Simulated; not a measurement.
# 8 CF4 in a periodic box: molecular dynamics, part 2 of 3

Purpose: to see how the packed molecules move, order and perhaps react. The start is relaxed first. Runs: 300 steps of 1 fs under a Langevin thermostat at 400 K; 200 steps of 1 fs under a Nosé-Hoover thermostat at 400 K. The molecules were packed at random to 2.007 g/cm³.

DFT r2SCAN+D3(BJ), plane waves, PAW, scalar-relativistic, no spin polarisation. The steps go on from the part before.

### Step 4. Run 1

300 steps of 1 fs under a Langevin thermostat at 400 K, from the relaxed start.

File input.yaml:

```yaml
accuracy: low
crystal:
  lattice:
    - [8.351038, 0.0, 0.0]
    - [0.0, 8.351038, 0.0]
    - [0.0, 0.0, 8.351038]
  atoms:
    - { symbol: C, position: [0.69916134, 0.47012563, 0.31723481] }
    - { symbol: F, position: [0.63146827, 0.41556365, 0.18499044] }
    - { symbol: F, position: [0.85589236, 0.44859905, 0.30975941] }
    - { symbol: F, position: [0.66776938, 0.6248983, 0.33173351] }
    - { symbol: F, position: [0.64171836, 0.39164503, 0.44262709] }
    - { symbol: C, position: [0.06641993, 0.03806892, 0.89470925] }
    - { symbol: F, position: [0.12604536, 0.18469485, 0.8917591] }
    - { symbol: F, position: [0.12162444, -0.04347057, 0.77107413] }
    - { symbol: F, position: [0.11005353, -0.03458218, 1.02851989] }
    - { symbol: F, position: [-0.09167894, 0.04651762, 0.88735934] }
    - { symbol: C, position: [0.27121283, 0.57679262, 0.6878746] }
    - { symbol: F, position: [0.33592937, 0.66300869, 0.80472003] }
    - { symbol: F, position: [0.17301061, 0.46907127, 0.7504303] }
    - { symbol: F, position: [0.18996995, 0.67182087, 0.59046088] }
    - { symbol: F, position: [0.3851616, 0.50257046, 0.60568925] }
    - { symbol: C, position: [0.52433254, 1.01162911, 0.53365689] }
    - { symbol: F, position: [0.62958798, 1.09697574, 0.61701039] }
    - { symbol: F, position: [0.43489046, 0.92489769, 0.63138876] }
    - { symbol: F, position: [0.43181129, 1.10977437, 0.44983837] }
    - { symbol: F, position: [0.60158253, 0.91359055, 0.43586451] }
    - { symbol: C, position: [0.99438984, 0.91597498, 0.3884325] }
    - { symbol: F, position: [0.91692481, 0.86899222, 0.51843812] }
    - { symbol: F, position: [0.89985004, 1.00848144, 0.30077061] }
    - { symbol: F, position: [1.12300212, 0.99835781, 0.43019418] }
    - { symbol: F, position: [1.0373044, 0.78862349, 0.30407161] }
    - { symbol: C, position: [0.57591345, -0.02520481, 0.0701195] }
    - { symbol: F, position: [0.67540908, -0.14689657, 0.08895968] }
    - { symbol: F, position: [0.44078902, -0.05457138, 0.14757806] }
    - { symbol: F, position: [0.64225314, 0.10708811, 0.12623621] }
    - { symbol: F, position: [0.54414311, -0.00623569, -0.08378815] }
    - { symbol: C, position: [0.2376232, 0.44812628, 0.1590303] }
    - { symbol: F, position: [0.32192619, 0.53900946, 0.25806095] }
    - { symbol: F, position: [0.15767095, 0.33879876, 0.2422315] }
    - { symbol: F, position: [0.13604011, 0.539768, 0.07937228] }
    - { symbol: F, position: [0.33552703, 0.37512498, 0.05733997] }
    - { symbol: C, position: [0.80815634, 0.57545545, 0.81448849] }
    - { symbol: F, position: [0.84589679, 0.47766723, 0.93320482] }
    - { symbol: F, position: [0.65051899, 0.59609624, 0.81022567] }
    - { symbol: F, position: [0.87910102, 0.71587496, 0.83785472] }
    - { symbol: F, position: [0.85643429, 0.51351615, 0.67638985] }
basis:
  ecutwfc: 500.0
kpoints:
  mp_grid: { grid: [1, 1, 1] }
hamiltonian:
  xc: r2scan
  dispersion: d3bj
scf:
  occupations: { method: fermi_dirac, width: 0.02 }
  lower_state_search: "off"
md:
  timestep: 1
  n_steps: 300
  ensemble: nvt_langevin
  temperature: 400.0
  initial_velocities: maxwell_boltzmann
  seed: 460409
  friction: 0.02
```

Launch:

```console
dft run input.yaml --threads 4 --pin off --max-ram 10240MiB --backend cpu --events-out ev --progress --plain --runs-dir out
```

Output, shortened:

```text
Warning: md: disabling space-group detection — thermal motion breaks the input geometry's symmetry, so no spatial operation reduces the k-mesh or symmetrises the density; time reversal is kept, so that k and −k are solved as one point where they differ and the mesh holds both, and exact [...]
Warning: the engine holds no damping parameters fitted to this dispersion correction and functional, so the run takes those fitted to r2scan beside the three-body term, which d3bj leaves out (hamiltonian.dispersion, under Limitations)
settings of this run that can trade accuracy for cost: accuracy: low. Do not mix this run's numbers with those of runs without the same settings; the input reference describes each key
[...]
Warning: RAYON_NUM_THREADS=4 ignored (pool sized by the plan → 4); use --threads N
[...]
Bands: 168, of which v1, the nominal top of the filled ones, is band 128 counted from 1 (127 counted from 0)
Symmetry: 1 space group operations
k-points: 1
[...]
SCF iter   1: F=-27912.834409 eV  HF=-27912.644154 eV  |F-HF|=1.90e-1  |Δ(HF+E_count)|=         —  Δρ=1.24e-2  dr2=7.07e-1  dr2_τ=3.50e0  ethr=1.77e-3  ⟨swp⟩=6.0  Hψ=650  notcnv=0  defer=27
[...]
md step     0: t =     0.00 fs  T =   390.0 K  F+E_penalty+E_count = -27913.12965557 eV  E_kin = 2.016456 eV  (8 SCF iters)
[...]
md step     1: t =     1.00 fs  T =   371.0 K  F+E_penalty+E_count = -27913.09513999 eV  E_kin = 1.918345 eV  (8 SCF iters)
[...]
SCF iter   1: F=-27913.001937 eV  HF=-27912.975182 eV  |F-HF|=2.68e-2  |Δ(HF+E_count)|=         —  Δρ=2.82e-3  dr2=1.15e-2  dr2_τ=1.10e-1  ethr=4.49e-6  ⟨swp⟩=4.0  Hψ=840  notcnv=0  defer=13
```

### Step 5. The output, continued: dynamics from the start

The log, continued, shortened:

```text
[...]
md step     2: t =     2.00 fs  T =   355.6 K  F+E_penalty+E_count = -27913.00755732 eV  E_kin = 1.838349 eV  (8 SCF iters)
[...]
md step    19: t =    19.00 fs  T =   257.7 K  F+E_penalty+E_count = -27912.16275573 eV  E_kin = 1.332352 eV  (6 SCF iters)
[...]
md step    36: t =    36.00 fs  T =   334.1 K  F+E_penalty+E_count = -27912.17287398 eV  E_kin = 1.727234 eV  (6 SCF iters)
[...]
  atom   6  C      0.42742805     1.11805581     1.10006226
  atom   7  F     -0.14129153    -0.28352394     0.27568502
  atom   8  F      1.67250455    -1.14120763    -1.42587038
[...]
--- MD trajectory: 300 steps, t = 0.0 → 300.0 fs ---
  final state: T = 388.3 K   F+E_penalty+E_count = -27911.84568154 eV   E_kin = 2.007647 eV
settings of this run that can trade accuracy for cost: accuracy: low. Do not mix this run's numbers with those of runs without the same settings; the input reference describes each key
```

Run time: 11 min. Hardware: 4 threads of AMD EPYC 9R45 (Zen 5), shared host; peak memory 1.2 GiB.

### Step 6. Frames and traces

One step in 16; energies are changes from step 0; msd is the mean square displacement from the start, the centre of mass held:

| time (fs) | T (K) | potential energy change (meV/atom) | msd F (Å²) | msd C (Å²) |
| --- | --- | --- | --- | --- |
| 0.0 | 390 | 0.0 | 0.000 | 0.000 |
| 16.0 | 276 | 21.6 | 0.008 | 0.003 |
| 32.0 | 303 | 27.3 | 0.025 | 0.006 |
| 48.0 | 310 | 33.2 | 0.045 | 0.013 |
| 64.0 | 348 | 35.6 | 0.067 | 0.025 |
| 80.0 | 438 | 29.9 | 0.083 | 0.037 |
| 96.0 | 465 | 33.1 | 0.104 | 0.031 |
| 112.0 | 419 | 37.9 | 0.125 | 0.052 |
| 128.0 | 457 | 34.4 | 0.149 | 0.064 |
| 144.0 | 432 | 34.2 | 0.183 | 0.069 |
| 160.0 | 319 | 43.7 | 0.210 | 0.109 |
| 176.0 | 319 | 39.6 | 0.243 | 0.102 |
| 192.0 | 317 | 36.1 | 0.279 | 0.140 |
| 208.0 | 340 | 29.3 | 0.297 | 0.152 |
| 224.0 | 329 | 34.8 | 0.304 | 0.141 |
| 240.0 | 309 | 32.8 | 0.307 | 0.175 |
| 256.0 | 317 | 27.8 | 0.325 | 0.160 |
| 272.0 | 268 | 31.7 | 0.334 | 0.188 |
| 288.0 | 455 | 26.7 | 0.343 | 0.189 |
| 300.0 | 388 | 32.1 | 0.350 | 0.199 |

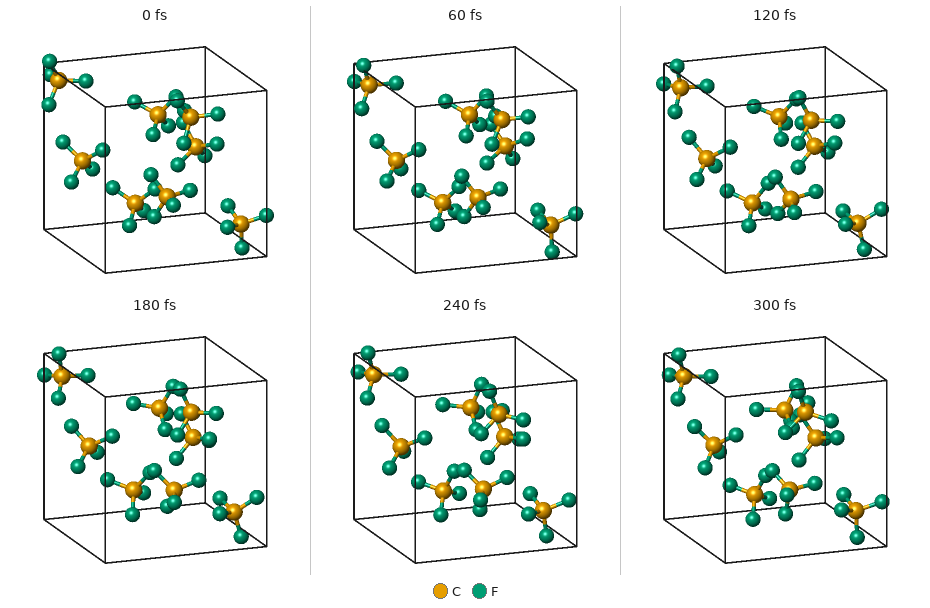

Six frames of the run, seen slightly off an axis. Each atom of the cell is drawn once. Atoms are followed across the cell's faces. Sticks are the contacts of the first frame, kept unless stretched by 40 %.

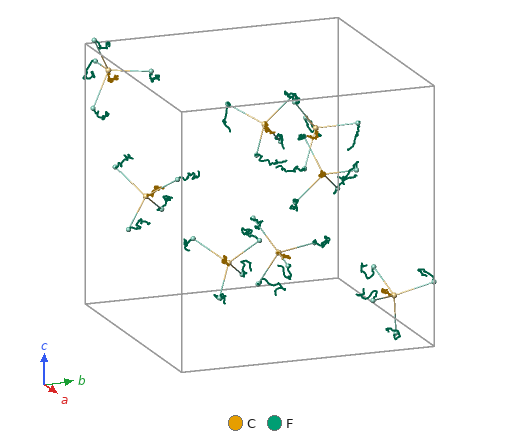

The track of every atom over the whole run, drawn from its starting place (pale balls).

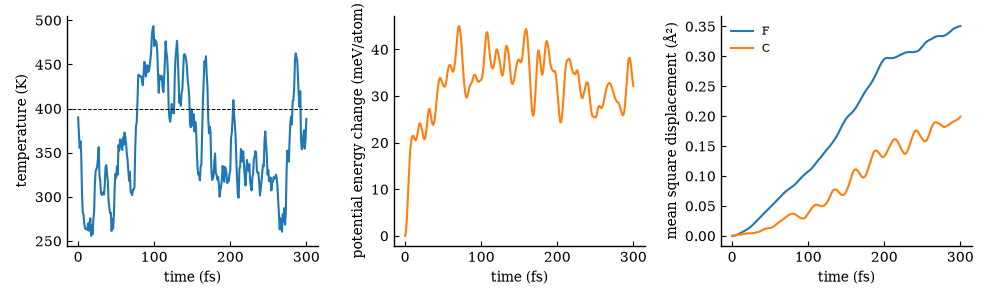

Traces against time; each panel has its own scale. The dashed line is the set temperature.

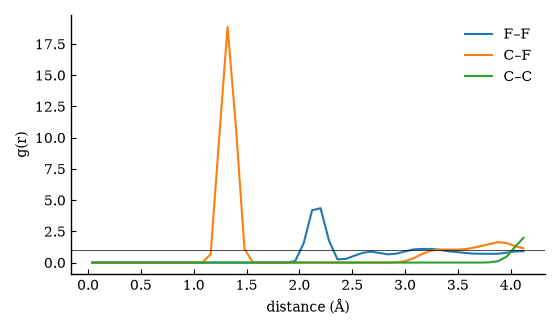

Pair distribution functions over the second half of the run, in bins of 0.08 Å, lightly smoothed, out to 4.2 Å.

First peaks of g(r) that rise above 1 (not always the tallest), and, where a minimum follows, the mean number of second-named atoms round a first-named one up to the next minimum:

```
pair  peak (Å)  height  minimum (Å)  neighbours
 F–F      2.20     4.4         2.36         3.1
 C–F      1.32    18.9         1.56         4.0
```

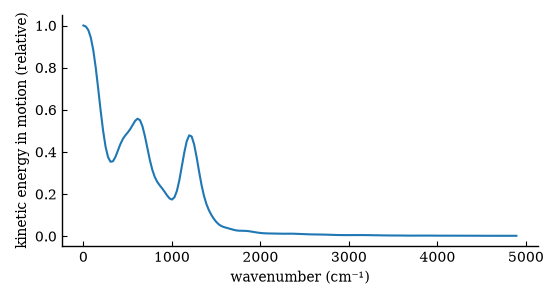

Power spectrum of the mass-weighted velocities; a run of 300 fs resolves no finer than about 220 cm⁻¹.

### Step 7. Positions and forces

Positions (Å) and forces (eV/Å):

```xyz
40
Lattice="8.351 0.000 0.000 0.000 8.351 0.000 0.000 0.000 8.351" Properties=species:S:1:pos:R:3:forces:R:3 pbc="T T T" time_fs=150.0 T=381 dE=1.5088
C     5.957    4.171    2.519   -0.578   -0.309    1.710
F     5.215    3.933    1.450   -0.834    0.611    0.918
F     7.133    3.755    2.201    1.859    0.185    0.006
F     5.951    5.468    2.914   -0.120   -1.193   -0.902
F     5.576    3.458    3.621   -0.332    0.485   -1.487
C     0.390    0.518    7.127   -2.027    0.353   -0.394
F     0.330    1.865    6.981    0.318   -1.316    0.672
F     1.184    0.009    6.242    0.455   -0.094   -0.381
F     0.811    0.157    8.337   -0.743    0.532   -0.570
F    -0.888    0.052    6.849    1.682    0.650    1.045
C     2.429    4.789    5.620    1.730    0.316   -1.597
F     2.818    5.461    6.660    0.591   -0.164    1.518
F     1.959    3.603    5.919   -0.734    0.262    0.261
F     1.595    5.597    5.002   -0.928   -0.673   -0.674
F     3.490    4.567    4.799   -0.593    0.340    0.622
C     4.162    8.840    4.588    0.867    1.641    3.509
F     5.119    9.621    5.253   -1.692   -0.359   -0.550
F     3.530    8.106    5.538    0.281    0.733   -1.292
F     3.315    9.618    3.946    0.406   -0.437    0.141
F     4.858    8.079    3.856    0.378   -1.623   -1.980
C     8.354    7.558    3.257    1.079    1.187   -1.587
F     7.752    7.040    4.278   -0.536    0.344    0.394
F     7.636    8.575    2.662    0.865   -1.245    1.347
F     9.579    8.023    3.627   -1.437   -0.119   -0.389
F     8.545    6.632    2.333   -0.064   -0.055    0.004
C     4.647   -0.382    0.654    0.701   -0.249   -0.428
F     5.402   -1.475    0.791    0.484    0.692    0.543
F     3.433   -0.760    1.040    0.011    0.850   -0.535
F     5.051    0.680    1.384   -0.245   -1.235   -0.473
F     4.763   -0.044   -0.633   -0.911    0.101    0.860
C     1.990    3.651    1.370   -1.712   -0.206    3.067
F     2.629    4.137    2.417    0.183    0.934    0.506
F     1.322    2.573    1.858   -0.303    0.514   -0.863
F     1.139    4.574    0.915    0.538   -0.813   -0.315
F     2.852    3.262    0.540    1.160   -0.579   -2.665
C     6.857    4.820    6.671    0.424   -0.170   -1.219
F     6.787    4.195    7.812   -0.336    0.156    0.671
F     5.679    5.264    6.254    0.113    0.496    0.774
F     7.759    5.798    6.739   -0.517   -0.017    0.304
F     7.261    3.960    5.761    0.519   -0.526   -0.572
40
Lattice="8.351 0.000 0.000 0.000 8.351 0.000 0.000 0.000 8.351" Properties=species:S:1:pos:R:3:forces:R:3 pbc="T T T" time_fs=300.0 T=388 dE=1.2840
C     6.086    3.963    2.545   -0.853    0.361   -1.717
F     5.685    3.897    1.247    0.011   -1.011    0.942
F     7.270    3.375    2.671   -0.728    0.454    0.213
F     6.114    5.260    2.760    0.786    0.164    1.242
F     5.180    3.407    3.336    0.764   -0.216   -0.471
C     0.399    0.651    7.103    0.427    1.118    1.100
F     0.610    1.970    7.018   -0.141   -0.283    0.276
F     1.099    0.074    6.208    1.673   -1.141   -1.426
F     0.785    0.238    8.316   -0.413    0.084   -0.201
F    -0.844    0.367    6.870   -1.437    0.038    0.450
C     2.924    4.912    5.642   -0.289   -1.532   -1.245
F     3.019    5.487    6.833   -0.446   -0.484   -0.796
F     2.483    3.617    5.682    0.155    1.288    0.960
F     2.076    5.546    4.826    0.423    0.332    0.834
F     4.113    4.848    5.067   -0.201    0.658    0.159
C     4.168    9.120    4.615   -0.952    0.726   -0.632
F     4.946    9.972    5.253    0.143    0.205   -0.434
F     3.689    8.301    5.505   -0.953   -0.464    0.125
F     3.167    9.789    3.952    1.173   -0.556    1.071
F     4.817    8.416    3.719    0.620    0.011   -0.208
C     8.422    7.613    3.222    1.408   -2.643    0.808
F     8.046    6.943    4.354    0.285    0.898   -1.238
F     7.498    8.421    2.867   -0.891    0.653   -0.626
F     9.552    8.273    3.461   -0.543   -0.372   -0.227
F     8.667    6.647    2.270   -0.426    1.503    0.976
C     4.604   -0.397    0.721    1.155    0.577   -0.742
F     5.375   -1.433    1.064   -0.164    0.879   -0.232
F     3.422   -0.573    1.233   -0.670   -0.066   -0.205
F     5.100    0.773    1.181   -0.057   -0.973   -0.357
F     4.580   -0.315   -0.634   -0.225   -0.224    1.545
C     2.118    3.663    1.302   -0.592   -0.229   -1.323
F     2.707    4.006    2.389    1.677    0.805    0.973
F     1.284    2.708    1.649   -0.368   -0.868   -0.734
F     1.435    4.695    0.825    0.061   -0.009   -0.240
F     2.977    3.247    0.330   -0.719    0.184    1.253
C     7.086    4.401    6.678   -0.211    0.358   -0.161
F     7.414    3.908    7.855    0.255    0.008   -0.625
F     5.882    4.976    6.777    0.518   -0.851   -0.225
F     7.927    5.417    6.363   -0.298   -1.717   -0.133
F     7.080    3.365    5.753    0.043    2.336    1.272
```

Reading of run 1. Against a set 400 K the second half averages 347 K with a spread of 43 K (in equilibrium 40 atoms would scatter by about 52 K, over a far longer run). Over the second half F atoms stand 0.5 Å (root mean square) from where they began, and the farthest move is 1.1 Å.

### Step 8. Run 2

200 steps of 1 fs under a Nosé-Hoover thermostat at 400 K, starting from the last frame of an earlier run, with new velocities.

File input.yaml:

```yaml
accuracy: low
crystal:
  lattice:
    - [8.351038, 0.0, 0.0]
    - [0.0, 8.351038, 0.0]
    - [0.0, 0.0, 8.351038]
  atoms:
    - { symbol: C, position: [0.72878782, 0.47457796, 0.30476271] }
    - { symbol: F, position: [0.68072698, 0.46669, 0.149326] }
    - { symbol: F, position: [0.87059036, 0.40415587, 0.31980734] }
    - { symbol: F, position: [0.73215097, 0.62986626, 0.33044266] }
    - { symbol: F, position: [0.62022796, 0.408017, 0.39942589] }
    - { symbol: C, position: [0.04781339, 0.0779668, 0.85049417] }
    - { symbol: F, position: [0.07303016, 0.23588739, 0.84040693] }
    - { symbol: F, position: [0.13156853, 0.00879649, 0.74344258] }
    - { symbol: F, position: [0.0940408, 0.02845952, 0.99584271] }
    - { symbol: F, position: [-0.101111, 0.04397287, 0.82267682] }
    - { symbol: C, position: [0.35015319, 0.58815839, 0.67554875] }
    - { symbol: F, position: [0.36153192, 0.65700605, 0.81821014] }
    - { symbol: F, position: [0.29738249, 0.43305717, 0.6804324] }
    - { symbol: F, position: [0.24862459, 0.66411633, 0.57788952] }
    - { symbol: F, position: [0.4925473, 0.58047337, 0.60675822] }
    - { symbol: C, position: [0.49905442, 1.09211216, 0.55267411] }
    - { symbol: F, position: [0.59223933, 1.19410465, 0.6290332] }
    - { symbol: F, position: [0.44178567, 0.99398824, 0.65925722] }
    - { symbol: F, position: [0.37924585, 1.17218121, 0.47325054] }
    - { symbol: F, position: [0.5768308, 1.00784217, 0.44530099] }
    - { symbol: C, position: [1.00849304, 0.91160187, 0.3857989] }
    - { symbol: F, position: [0.963459, 0.8313452, 0.52137537] }
    - { symbol: F, position: [0.89784234, 1.00837443, 0.34332031] }
    - { symbol: F, position: [1.14377155, 0.99068317, 0.41438419] }
    - { symbol: F, position: [1.03784057, 0.79589205, 0.27181637] }
    - { symbol: C, position: [0.5513049, -0.04754487, 0.0863085] }
    - { symbol: F, position: [0.64360587, -0.1715869, 0.12742131] }
    - { symbol: F, position: [0.40974417, -0.06860757, 0.14764329] }
    - { symbol: F, position: [0.61075218, 0.09254271, 0.14144165] }
    - { symbol: F, position: [0.54844938, -0.03768562, -0.07588052] }
    - { symbol: C, position: [0.25357967, 0.43861762, 0.15592709] }
    - { symbol: F, position: [0.3240908, 0.47976094, 0.28602796] }
    - { symbol: F, position: [0.1537613, 0.32428607, 0.19744494] }
    - { symbol: F, position: [0.17177991, 0.56216062, 0.09877489] }
    - { symbol: F, position: [0.35650949, 0.38878388, 0.03955146] }
    - { symbol: C, position: [0.84853616, 0.52704655, 0.79970363] }
    - { symbol: F, position: [0.88781719, 0.46793188, 0.94059744] }
    - { symbol: F, position: [0.70437604, 0.5957891, 0.81152639] }
    - { symbol: F, position: [0.94926164, 0.64866404, 0.76195949] }
    - { symbol: F, position: [0.84774124, 0.40297941, 0.6889328] }
basis:
  ecutwfc: 200.0
kpoints:
  mp_grid: { grid: [1, 1, 1] }
hamiltonian:
  xc: r2scan
  dispersion: d3bj
scf:
  occupations: { method: fermi_dirac, width: 0.02 }
  lower_state_search: "off"
  max_iter: 88
md:
  timestep: 1
  n_steps: 200
  ensemble: nvt_nose_hoover
  temperature: 400.0
  initial_velocities: maxwell_boltzmann
  seed: 162973
  nose_hoover: { tau: 200.0, chain_length: 3 }
```

Launch:

```console
dft run input.yaml --threads 4 --pin off --max-ram 10240MiB --backend cpu --events-out ev --progress --plain --runs-dir out
```

Output, shortened:

```text
Warning: md: disabling space-group detection — thermal motion breaks the input geometry's symmetry, so no spatial operation reduces the k-mesh or symmetrises the density; time reversal is kept, so that k and −k are solved as one point where they differ and the mesh holds both, and exact [...]
Warning: basis.ecutwfc = 200 eV is below the records' recommended 500 eV, and the density's cutoff is lower with it unless basis.ecutrho_ratio is high enough to keep the records' density cutoff: compare with a run at a higher cutoff
Warning: the engine holds no damping parameters fitted to this dispersion correction and functional, so the run takes those fitted to r2scan beside the three-body term, which d3bj leaves out (hamiltonian.dispersion, under Limitations)
[...]
Warning: RAYON_NUM_THREADS=4 ignored (pool sized by the plan → 4); use --threads N
[...]
Bands: 168, of which v1, the nominal top of the filled ones, is band 128 counted from 1 (127 counted from 0)
[... 1 set-up line as earlier in the session ...]
k-points: 1
[...]
SCF iter   1: F=-27530.250337 eV  HF=-27582.298249 eV  |F-HF|=5.20e1  |Δ(HF+E_count)|=         —  Δρ=2.07e-1  dr2=7.31e1  dr2_τ=1.07e1  ethr=1.77e-3  ⟨swp⟩=6.0  Hψ=591  notcnv=0  defer=31
[...]
md step     0: t =     0.00 fs  T =   400.0 K  F+E_penalty+E_count = -27558.37874532 eV  E_kin = 2.016456 eV  conserved = -27556.36228933 eV  (9 SCF iters)
[...]
md step     1: t =     1.00 fs  T =   400.1 K  F+E_penalty+E_count = -27558.37910442 eV  E_kin = 2.016828 eV  conserved = -27556.36227634 eV  (7 SCF iters)
[...]
SCF iter   1: F=-27558.395308 eV  HF=-27558.356972 eV  |F-HF|=3.83e-2  |Δ(HF+E_count)|=         —  Δρ=5.44e-3  dr2=3.95e-2  dr2_τ=9.16e-2  ethr=1.48e-5  ⟨swp⟩=4.0  Hψ=695  notcnv=0  defer=13
[...]
```

### Step 9. The output, continued: dynamics from the last frame of the run before

The log, continued, shortened:

```text
[...]
md step     2: t =     2.00 fs  T =   405.3 K  F+E_penalty+E_count = -27558.40594501 eV  E_kin = 2.043403 eV  conserved = -27556.36254218 eV  (6 SCF iters)
[...]
md step    16: t =    16.00 fs  T =   457.5 K  F+E_penalty+E_count = -27558.67248794 eV  E_kin = 2.306506 eV  conserved = -27556.36467078 eV  (3 SCF iters)
[...]
  atom   7  F      0.32342597     0.43761861    -1.38389710
  atom   8  F     -0.15989687    -0.34977817     0.68200710
[...]
--- MD trajectory: 200 steps, t = 0.0 → 200.0 fs ---
  final state: T = 465.7 K   F+E_penalty+E_count = -27559.18065462 eV   E_kin = 2.347543 eV
  conserved energy: peak-to-peak 5.156e-3 eV (1.289e-4 eV/atom) over 200.0 fs
settings of this run that can trade accuracy for cost: accuracy: low. Do not mix this run's numbers with those of runs without the same settings; the input reference describes each key
```

Wall time 2 min (4 threads of AMD EPYC 9R45 (Zen 5), shared host); peak memory 0.53 GiB.

(Continued in part 3 of 3.)
